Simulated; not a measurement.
# Structure: Honeycomb SbBi monolayer

Honeycomb SbBi monolayer; a = 4.104 Å in the plane. The picture shows the structure after relaxing the atoms with PBEsol with D3(BJ) dispersion.

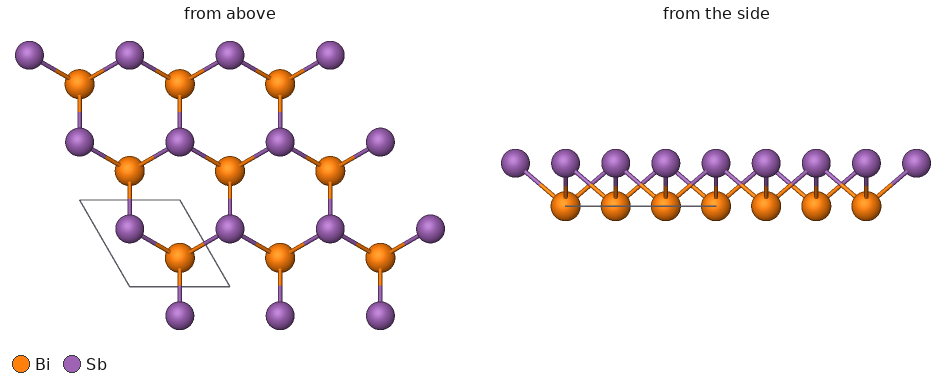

From bottom to top the planes hold Bi, Sb, and the layer measures 1.76 Å from the lowest to the highest nuclei. Each Bi has three Sb neighbours, 2.95 Å away.

The run (relaxation of atoms, PBEsol-D3(BJ), BiSb, 2 atoms, charge +0.218762, k-mesh 18×18×1, cutoff 420 eV) took 46 s on 4 threads of Arm Neoverse V1, shared host.
